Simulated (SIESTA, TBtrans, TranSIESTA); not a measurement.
# Transport through 5 layers of CaO(001) between Pb(100) leads, part 4 of 5

Aim: the current through 5 layers of CaO(001) between Pb(100) leads as the bias grows, with the potential solved under bias. The current runs along the third cell vector; the first and last atoms are layers of the leads.

SIESTA 5.4.2, TranSIESTA 5.4.2 and TBtrans 5.4.2; PBE, numerical atomic orbitals (DZP), PseudoDojo norm-conserving files converted to PSML; Green functions with half-infinite leads (the session's first sound run).

So far, transmission at the Fermi level: step 4 (T(E) at 0 V) 0.00137. Also open channels of the lead: step 4 1.50.

## (5) Self-consistent junction under bias

This step: PBE, numerical atomic orbitals (DZP), PseudoDojo norm-conserving files converted to PSML; open system by non-equilibrium Green functions (TranSIESTA 5.4.2).

The lower lead's level is set to -0.15 eV and the upper one's to +0.15 eV. The run starts from the density of the voltage before, since a large jump in bias often fails to converge.

Input file DEV.fdf:

```
SystemLabel DEV
NumberOfAtoms 23
NumberOfSpecies 3
%block ChemicalSpeciesLabel
  1 82 Pb
  2 8 O
  3 20 Ca
%endblock ChemicalSpeciesLabel
LatticeConstant 1.0 Ang
%block LatticeVectors
  3.556747 0.000000 0.000000
  0.000000 3.556747 0.000000
  0.000000 0.000000 44.780000
%endblock LatticeVectors
AtomicCoordinatesFormat Ang
%block AtomicCoordinatesAndAtomicSpecies
  0.000000 0.000000 1.257500 1
  1.778374 1.778374 3.772500 1
  0.000000 0.000000 6.287500 1
  1.778374 1.778374 8.802500 1
  0.000000 0.000000 11.317500 1
  1.778374 1.778374 13.832500 1
  1.778374 1.778374 16.432500 2
  0.000000 0.000000 16.432500 3
  0.000000 0.000000 18.782500 2
  1.778374 1.778374 18.782500 3
  1.778374 1.778374 21.132500 2
  0.000000 0.000000 21.132500 3
  0.000000 0.000000 23.482500 2
  1.778374 1.778374 23.482500 3
  1.778374 1.778374 25.832500 2
  0.000000 0.000000 25.832500 3
  1.778374 1.778374 28.432500 1
  0.000000 0.000000 30.947500 1
  1.778374 1.778374 33.462500 1
  0.000000 0.000000 35.977500 1
  1.778374 1.778374 38.492500 1
  0.000000 0.000000 41.007500 1
  1.778374 1.778374 43.522500 1
%endblock AtomicCoordinatesAndAtomicSpecies
XC.Functional GGA
XC.Authors PBE
PAO.BasisSize DZP
PAO.EnergyShift 0.01 Ry
PAO.SplitNorm 0.15
Mesh.Cutoff 300 Ry
ElectronicTemperature 300 K
Spin non-polarized
MaxSCFIterations 120
SCF.MustConverge true
SCF.DM.Tolerance 0.002
SCF.H.Tolerance 0.03 eV
TS.SCF.DM.Tolerance 0.0001
TS.SCF.H.Tolerance 3.675e-04 Ry
SCF.Mixer.Method Pulay
SCF.Mixer.Weight 0.05
SCF.Mixer.History 4
WriteMullikenPop 1
%block kgrid.MonkhorstPack
  8 0 0 0.0
  0 8 0 0.0
  0 0 2 0.0
%endblock kgrid.MonkhorstPack
%block TS.Elecs
  Left
  Right
%endblock TS.Elecs
%block TS.Elec.Left
  HS ELEC.TSHS
  DM-init bulk
  chemical-potential Left
  semi-inf-direction -A3
  electrode-position 1
  bulk true
  Eta 0.0001 eV
  Out-of-core true
  tbt.Out-of-core false
%endblock TS.Elec.Left
%block TS.Elec.Right
  HS ELEC.TSHS
  DM-init bulk
  chemical-potential Right
  semi-inf-direction +A3
  electrode-position end -1
  bulk true
  Eta 0.0001 eV
  Out-of-core true
  tbt.Out-of-core false
%endblock TS.Elec.Right
%block TS.ChemPots
  Left
  Right
%endblock TS.ChemPots
%block TS.ChemPot.Left
  mu V/2
  contour.eq
    begin
      C-Left
      T-Left
    end
%endblock TS.ChemPot.Left
%block TS.Contour.C-Left
  part circle
  from -70.0 eV + V/2 to -10 kT + V/2
  points 40
  method g-legendre
%endblock TS.Contour.C-Left
%block TS.Contour.T-Left
  part tail
  from prev to inf
  points 10
  method g-fermi
%endblock TS.Contour.T-Left
%block TS.ChemPot.Right
  mu -V/2
  contour.eq
    begin
      C-Right
      T-Right
    end
%endblock TS.ChemPot.Right
%block TS.Contour.C-Right
  part circle
  from -70.0 eV - V/2 to -10 kT - V/2
  points 40
  method g-legendre
%endblock TS.Contour.C-Right
%block TS.Contour.T-Right
  part tail
  from prev to inf
  points 10
  method g-fermi
%endblock TS.Contour.T-Right
TS.Elecs.Neglect.Principal true
TS.Contours.Eq.Pole 2.5 eV
%block TS.Contours.nEq
  neq
%endblock TS.Contours.nEq
%block TS.Contour.nEq.neq
  part line
  from -|V|/2 - 5 kT to |V|/2 + 5 kT
  delta 0.02 eV
  method mid-rule
%endblock TS.Contour.nEq.neq
Diag.ParallelOverK true
SaveElectrostaticPotential true
DM.UseSaveDM true
SolutionMethod transiesta
TS.Voltage -0.3 eV
TS.SCF.dQ.Converge false
TS.Contours.nEq.Eta 0.005 eV
```

The run is started by

```console
$ OMP_NUM_THREADS=1 mpirun -n 4 siesta DEV.fdf > main.scf-0.3.out
```

The log of the run:

```text
[set-up: chosen lines alone; mixer, timer, moment and ruler lines and repeats of a warning are left out throughout]
                           *  WELCOME TO SIESTA  *
reinit: Reading from file DEV.fdf
reinit: System Label: DEV
Semicore shell(s) with 10 electrons included in the valence for Pb
Semicore shell(s) with  8 electrons included in the valence for Ca
# WARNING: This information might be incomplete!
siesta: System type = bulk
initatomlists: Number of atoms, orbitals, and projectors:     23   344   389
redata: Spin configuration                          = none
redata: Mesh Cutoff                                 =   300.0000 Ry
redata: Max. number of SCF Iter                     =      120
Total number of electrons:   262.000000
siesta: k-grid: Number of k-points = 77
Electrode: Left has very few k-points in the semi-infinite direction, at least 20 is recommended.
ts: Voltage                                         =   -0.3000 Volts
ts: Electronic temperature                          =  300.000000 K
ts: Solution method                                 =    BTD
ts:           >> Electrodes <<
ts: >> Left
ts:   Semi-infinite direction for electrode         = negative wrt. E3
ts:   Chemical shift                                =   -0.150000 eV
ts:   Electronic temperature                        =  300.000000 K
ts:   Bulk H, S in electrode region                 =    T
ts: >> Right
ts:   Semi-infinite direction for electrode         = positive wrt. E3
ts:   Chemical shift                                =    0.150000 eV
ts:   Electronic temperature                        =  300.000000 K
ts:   Bulk H, S in electrode region                 =    T
ts:            >> Residual contour <<
ts:    Number of poles                              =   16
ts:    Number of poles                              =   16
ts:          >> Equilibrium contour <<
ts:         >> non-Equilibrium contour <<
 Left principal cell is perfect!
 Right principal cell is perfect!
Attempting to read DM, EDM from TSDE file... Succeeded...
                     *  WELCOME TO TRANSIESTA  *
InitMesh: MESH = 40 x 40 x 480 = 768000
InitMesh: Mesh cutoff (required, used) =   300.000   317.553 Ry
[...]
transiesta: Charge distribution, target =    262.00000
Total charge                  [Q]  :    262.00325
Device                        [D]  :    149.26977
Left                          [E1] :    55.25091
Left                 / device [C1] :     0.75333
Right                         [E2] :    55.25091
Right                / device [C2] :     0.72923
Other                         [O]  :      0.74909
Excess charge                [dQ]  :  3.24959E-03
ts-q:         D        E1        C1        E2        C2         dQ
ts-q:   149.354    55.251     0.207    55.251     0.953 -0.236E+00
[...]
iscf     Eharris(eV)        E_KS(eV)     FreeEng(eV)     dDmax    Ef(eV) dHmax(eV)
ts-scf:    1   -36686.658183   -36736.913516   -36736.913516  0.151325 -3.534581 42.765119
ts-q:   226.086    55.251     1.005    55.251  -150.447 -0.741E+02
ts-scf:    2   425151.184803   111718.910871   111718.910871122.841240 -3.534581**********
ts-q:   151.687    55.251     1.040    55.251     1.098  0.308E+01
ts-scf:    3   -35639.676202   -36724.872453   -36724.872453121.640788 -3.534581 51.250710
ts-q:   150.893    55.251     1.147    55.251     1.116  0.241E+01
ts-scf:    4   -36783.497643   -36759.765163   -36759.765163  0.990935 -3.534581 29.919284
ts-q:   150.049    55.251     1.078    55.251     1.062  0.144E+01
ts-scf:    5   -36768.762875   -36765.528441   -36765.528441  0.583276 -3.534581 24.597236
ts-q:   153.570    55.251   -12.839    55.251     0.691 -0.933E+01
ts-scf:    6   -30037.802319   -34561.799678   -34561.799678  7.810278 -3.534581447.872283
ts-q:   412.768    55.251  -523.872    55.251    -5.980 -0.268E+03
ts-scf:    7  4804775.219494  1563565.359951  1563565.359951388.358419 -3.534581**********
ts-q:   710.865    55.251 -1120.966    55.251    -6.143 -0.567E+03
ts-scf:    8 15726173.077629  7377135.968507  7377135.968507326.398744 -3.534581**********
ts-q:   150.436    55.251     0.986    55.251     1.107  0.178E+01
ts-scf:    9   -32297.126739   -36761.423280   -36761.423280722.061750 -3.534581 25.262015
ts-q:   150.990    55.251     0.837    55.251     1.128  0.221E+01
ts-scf:   10   -36746.972731   -36755.058879   -36755.058879  0.893605 -3.534581 27.492668
ts-q:   464.661    55.251  -134.121    55.251  -502.174 -0.322E+03
ts-scf:   11  3774823.252877  1171482.996681  1171482.996681549.477601 -3.534581**********
ts-q:   452.083    55.251  -605.621    55.251     0.902 -0.303E+03
ts-scf:   12  7559549.482053  2166517.060614  2166517.060614549.966664 -3.534581**********
ts-q:   432.703    55.251  -566.410    55.251     0.844 -0.284E+03
[... 91 further cycles ...]
ts-scf:  104   -36763.346714   -36763.349691   -36763.349691  0.000228 -3.534581  0.007152
ts-q:   149.271    55.251     0.752    55.251     0.729  0.320E-02
ts-scf:  105   -36763.354078   -36763.351888   -36763.351888  0.000051 -3.534581  0.008468
ts-q:   149.271    55.251     0.752    55.251     0.729  0.298E-02
ts-scf:  106   -36763.344469   -36763.348162   -36763.348162  0.000135 -3.534581  0.006054
ts-q:   149.271    55.251     0.752    55.251     0.729  0.307E-02
ts-scf:  107   -36763.351088   -36763.349638   -36763.349638  0.000134 -3.534581  0.010677
ts-q:   149.271    55.251     0.753    55.251     0.729  0.357E-02
ts-scf:  108   -36763.361505   -36763.355591   -36763.355591  0.000087 -3.534581  0.009241
ts-q:   149.271    55.251     0.753    55.251     0.729  0.365E-02
ts-scf:  109   -36763.357469   -36763.356529   -36763.356529  0.000176 -3.534581  0.007502
ts-q:   149.271    55.251     0.752    55.251     0.729  0.302E-02
ts-scf:  110   -36763.346567   -36763.351535   -36763.351535  0.000123 -3.534581  0.014700
ts-q:   149.270    55.251     0.753    55.251     0.729  0.246E-02
ts-scf:  111   -36763.345462   -36763.348455   -36763.348455  0.000341 -3.534581  0.022700
ts-q:   149.270    55.251     0.753    55.251     0.729  0.320E-02
ts-scf:  112   -36763.362027   -36763.355285   -36763.355285  0.000136 -3.534581  0.004621
ts-q:   149.271    55.251     0.753    55.251     0.729  0.361E-02
ts-scf:  113   -36763.365377   -36763.360353   -36763.360353  0.000053 -3.534581  0.008508
ts-q:   149.270    55.251     0.753    55.251     0.729  0.304E-02
ts-scf:  114   -36763.351355   -36763.355832   -36763.355832  0.000140 -3.534581  0.005507
ts-q:   149.270    55.251     0.753    55.251     0.729  0.312E-02
ts-scf:  115   -36763.362675   -36763.359255   -36763.359255  0.000097 -3.534581  0.002459
SCF Convergence by DM+H criterion
max |DM_out - DM_in|         :     0.0000971571
max |H_out - H_in|      (eV) :     0.0024585170
     Q(TS) - Q(dev)          :     0.0031210724
SCF cycle converged after 115 iterations
[...]
siesta: E_KS(eV) =           -32408.7331
[...]
Max    1.125435    constrained
[...]
Max    1.125435    constrained
[...]
transiesta: Charge distribution, target =    262.00000
Total charge                  [Q]  :    262.00312
Device                        [D]  :    149.26995
Left                          [E1] :    55.25091
Left                 / device [C1] :     0.75318
Right                         [E2] :    55.25091
Right                / device [C2] :     0.72907
Other                         [O]  :      0.74909
Excess charge                [dQ]  :  3.12107E-03
[...]
siesta: Final energy (eV):
siesta:  Band Struct. =   -4846.773100
siesta:       Kinetic =   15438.973226
siesta:       Hartree =    8738.533692
siesta:         Edftu =       0.000000
siesta:       Eso     =       0.000000
siesta:    Ext. field =       0.000000
siesta:         Exch. =   -8079.068590
siesta:         Corr. =    -553.746095
siesta:     Bulk bias =       0.000000
siesta:   Exch.-corr. =   -8632.814685
siesta:  Ion-electron =  -32167.778917
siesta:       Ion-ion =  -15785.646392
siesta:       Ekinion =       0.000000
siesta: D3 dispersion =       0.000000
siesta:         Total =  -32408.733076
ts:         E-dN  =       2.347044
ts:     Band Stru =   -2920.746746
ts:       Kinetic =    7975.823168
ts:      Ion-elec =  -29059.255037
ts:         Total =  -36763.359255
siesta:         Fermi =      -3.534581
siesta: Atomic forces (eV/Ang):
siesta:      1    0.000000    0.000000    0.051085
siesta:      2   -0.000000   -0.000000   -0.001620
siesta:      3    0.000002   -0.000003    0.003786
siesta:      4    0.000006   -0.000011   -0.061241
siesta:      5   -0.000014    0.000008   -0.068028
siesta:      6   -0.000017    0.000005   -0.386639
siesta:      7    0.000013   -0.000010    0.418769
siesta:      8    0.000005    0.000013   -1.058633
siesta:      9    0.000003    0.000002   -0.061765
siesta:     10   -0.000005    0.000014    0.034486
siesta:     11   -0.000003    0.000003   -0.046768
siesta:     12    0.000003    0.000002    0.050306
siesta:     13    0.000000    0.000002   -0.040357
siesta:     14   -0.000001   -0.000015    0.061699
siesta:     15    0.000003    0.000004   -0.500848
siesta:     16   -0.000003    0.000012    1.125435
siesta:     17    0.000001   -0.000010    0.410309
siesta:     18   -0.000049    0.000033    0.037412
siesta:     19    0.000059   -0.000051   -0.059784
siesta:     20   -0.000002    0.000000    0.058771
siesta:     21   -0.000002    0.000002    0.018413
siesta:     22    0.000000    0.000000    0.000576
siesta:     23   -0.000000   -0.000000    0.055109
siesta: ----------------------------------------
siesta:    Tot    0.000001    0.000001    0.040470
[...]
WARNING: BASIS_ENTHALPY and BASIS_HARRIS_ENTHALPY files are deprecated. They will be removed in future releases.
[...]
Mulliken Atomic Populations:
Atom #   charge [q] valence [e]  Species
     1     0.000000   14.000000  Pb
     2    -0.000000   14.000000  Pb
     3    -0.000082   14.000082  Pb
     4    -0.001967   14.001967  Pb
     5    -0.012611   14.012611  Pb
     6    -0.238365   14.238365  Pb
     7    -0.763784    6.763784  O
     8     0.992208    9.007792  Ca
     9    -0.952246    6.952246  O
    10     0.982273    9.017727  Ca
    11    -0.954219    6.954219  O
    12     0.942269    9.057731  Ca
    13    -0.952035    6.952035  O
    14     0.982080    9.017920  Ca
    15    -0.764470    6.764470  O
    16     0.991363    9.008637  Ca
    17    -0.238373   14.238373  Pb
    18    -0.012281   14.012281  Pb
    19    -0.012888   14.012888  Pb
    20     0.010356   13.989644  Pb
    21    -0.000349   14.000349  Pb
    22     0.000000   14.000000  Pb
    23    -0.000000   14.000000  Pb
--------------------
 Total    -0.003121
[...]
Job completed
Job completed
```

The job ended after 25 min (4 MPI ranks of Arm Neoverse V2, shared host; peak memory 1.1 GiB).

Numbers from this step:

| Quantity | Value |
| --- | --- |
| excess charge of the open region | 0.00312 e |

Electrostatic, planar mean. Table of potential energy less that at 0 V, bias -0.3 V by z:

| z (Å) | potential energy less that at 0 V, bias -0.3 V (eV) |
| --- | --- |
| 0.0 | -0.150 |
| 2.5 | -0.150 |
| 5.0 | -0.150 |
| 7.5 | -0.150 |
| 10.0 | -0.149 |
| 12.5 | -0.151 |
| 15.0 | -0.145 |
| 17.5 | -0.104 |
| 20.0 | -0.0334 |
| 22.5 | 0.0398 |
| 25.0 | 0.108 |
| 27.5 | 0.146 |
| 30.0 | 0.148 |
| 32.5 | 0.147 |
| 35.0 | 0.149 |
| 37.5 | 0.149 |
| 40.0 | 0.150 |
| 42.5 | 0.150 |

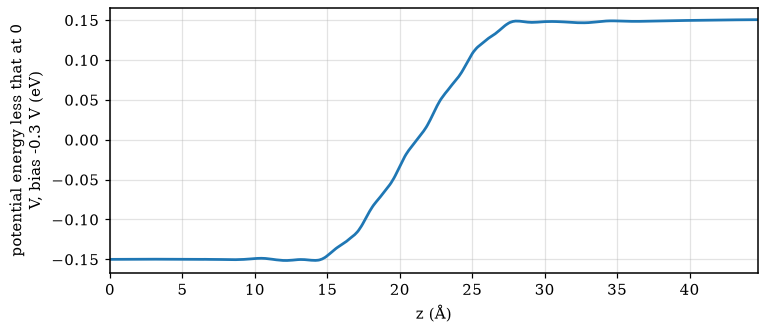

Potential energy less that at 0 V, bias -0.3 V against z.

The open region is not held to a fixed charge; it ends 0.0031 electron over neutrality, which is small. Between means over 1.5 Å inside either lead (below z = 13.8 and above 30.9 Å) the potential energy changes by 99.4 % of the bias.

## (6) Transmission and current under bias

This step: PBE, numerical atomic orbitals (DZP), PseudoDojo norm-conserving files converted to PSML; open system by non-equilibrium Green functions (TBtrans 5.4.2).

The transmission is formed anew from the Hamiltonian under bias, and the current is its integral weighted by the difference of the leads' Fermi functions.

Input file TBT.fdf:

```
TS.Voltage -0.3 eV
%block TBT.k
  14 0 0 0.0
  0 14 0 0.0
  0 0 1 0.0
%endblock TBT.k
%block TBT.Contour.line
  from -1.02 eV to 1.02 eV
  delta 0.04 eV
  method mid-rule
%endblock TBT.Contour.line
TBT.T.Bulk true
TBT.DOS.Gf true
TBT.T.Eig 0
TBT.Elecs.Eta 0.0001 eV
%include DEV.fdf
```

The run is started by

```console
$ OMP_NUM_THREADS=1 mpirun -n 4 tbtrans TBT.fdf > main.tbt-0.3.out
```

The log of the run:

```text
[set-up: chosen lines alone; mixer, timer, moment and ruler lines and repeats of a warning are left out throughout]
                           *  WELCOME TO TBtrans  *
reinit: Reading from file TBT.fdf
reinit: System Label: DEV
tbt: Number of transport k-points = 100
tbt: Electronic temperature (reference)             =  300.0000 K
tbt: Voltage                                        =   -0.3000 Volts
tbt:           >> Electrodes <<
tbt: >> Left
tbt:   Chemical shift                               =   -0.150000 eV
tbt:   Electronic temperature                       =  300.000000 K
tbt:   Electrode self-energy imaginary Eta          =  0.1000E-03 eV
tbt: >> Right
tbt:   Chemical shift                               =    0.150000 eV
tbt:   Electronic temperature                       =  300.000000 K
tbt:   Electrode self-energy imaginary Eta          =  0.1000E-03 eV
ts:              >> TBtrans contour <<
 Left principal cell is perfect!
 Right principal cell is perfect!
Region (15): [A]-device
  [ 5 -- 19 ]
  [ 1 -- 4 ]
  [ 20 -- 23 ]
  [ 16 -- 19 ]
Region (4): [TRI] device region
tbt: [memory] sum of electrode and sparse: 6.975 MB
tbt: Estimated file size of DEV.TBT.nc: 6.759 MB
[...]
Currents (ensure entire Fermi function window):
Left -> Right, V [V] / I [A]: -.300000     V / -.153224E-07 A
Left -> Right, V [V] / P [W]: -.300000     V / -.236920E-08 W
```

Elapsed: 54 s, on 4 MPI ranks; peak memory 0.19 GiB.

This step gave:

```yaml
transmission_at_the_fermi_level: 0.001314
current: -3.06e-8 A, both spins
```

One spin; bias -0.3 V. The transmission by energy, zero at the mean Fermi level:

| energy (eV) | transmission |
| --- | --- |
| -1.000 | 7.0e-4 |
| -0.880 | 7.3e-4 |
| -0.760 | 7.7e-4 |
| -0.640 | 8.5e-4 |
| -0.520 | 9.5e-4 |
| -0.400 | 0.00105 |
| -0.280 | 0.00115 |
| -0.160 | 0.00122 |
| -0.040 | 0.00129 |
| 0.000 | 0.00131 |
| 0.040 | 0.00134 |
| 0.160 | 0.00143 |
| 0.280 | 0.00158 |
| 0.400 | 0.00189 |
| 0.520 | 0.00226 |
| 0.640 | 0.00289 |
| 0.760 | 0.00380 |
| 0.880 | 0.00522 |
| 1.000 | 0.00754 |

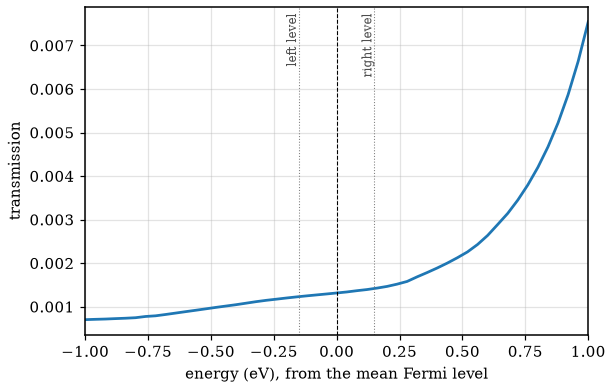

Transmission, plotted against energy.

The current is -30.6 nA for both spins, so I/V is 0.00132 G0. TBtrans prints one spin, half of that. By hand: Landauer's sum over the window from -0.15 to 0.15 eV: T at five even points is 0.00123, 0.00127, 0.00131, 0.00136, 0.00142, Simpson's rule gives a mean of 0.00132, and I ≈ 77.48 µS × 0.00132 × -0.3 V = -30.6 nA, with sharp Fermi edges.

(Continued in part 5 of 5.)

[Logs are printed without paths, hosts, clocks, repeated set-up lines and the standing remarks that a program may print on its own settings, such as how far it seeks lower states.]

[Hosts, paths, dates, database ids (printed as entryN), source tags and the programs' standing remarks are cut or masked in the printed files.]

[The hand estimate by Mott's formula is printed only where it lies within 25 % of the full integral.]
